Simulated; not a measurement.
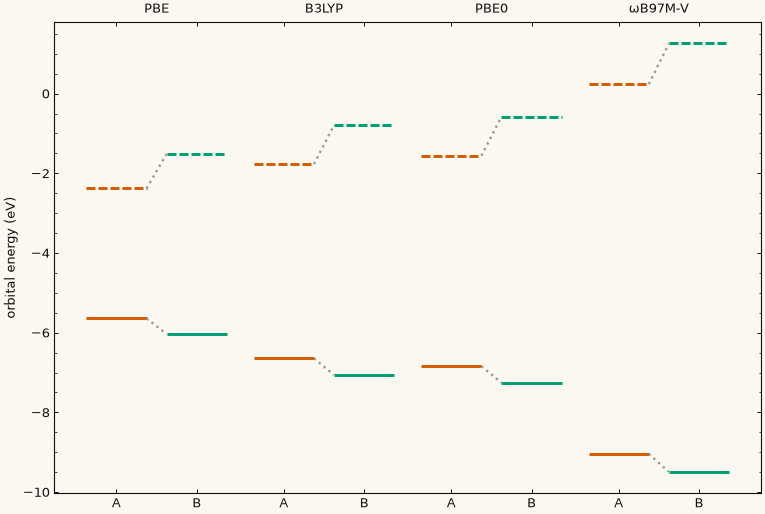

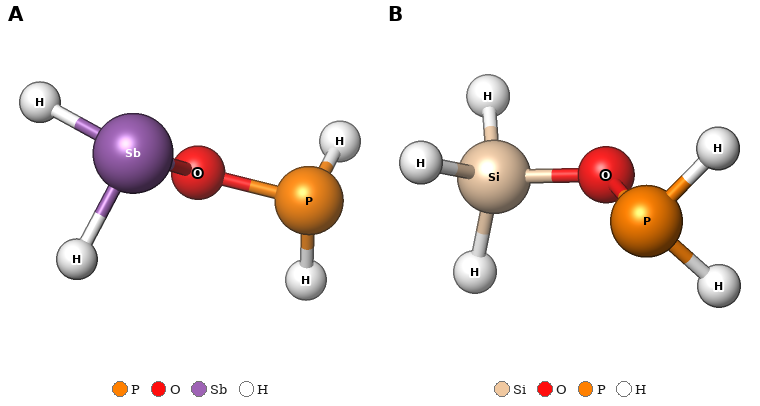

One change: A, SbPH₄O (SMILES P[O][SbH2]), becomes B, SiPH₅O (SMILES [SiH3]OP). SbH₂ on O is replaced by SiH₃. HOMO (solid) and LUMO (dashed) computed in def2-TZVPP at PBE0-D4/def2-TZVP geometries, both minima by their frequencies, gas phase. Empty levels above zero depend strongly on the basis.

Question: What does the change do to HOMO and LUMO?

Answer: PBE: the HOMO falls by 0.39 eV, the LUMO rises by 0.87 eV, and the separation goes from 3.26 to 4.52 eV. B3LYP: the HOMO falls by 0.42 eV, the LUMO rises by 0.98 eV, and the separation goes from 4.87 to 6.28 eV. PBE0: the HOMO falls by 0.42 eV, the LUMO rises by 0.98 eV, and the separation goes from 5.28 to 6.68 eV. ωB97M-V: the HOMO falls by 0.45 eV, the LUMO rises by 1.02 eV, and the separation goes from 9.28 to 10.75 eV.

Question: Do the functionals agree on the effect?

Answer: They agree on the direction for both levels; the HOMO shift lies between −0.45 and −0.39 eV and the LUMO shift between 0.87 and 1.02 eV, while the separations themselves differ by up to 6.2 eV between functionals.

Note: core potentials past krypton; spin-orbit coupling is left out, and with Sb it can shift these values.
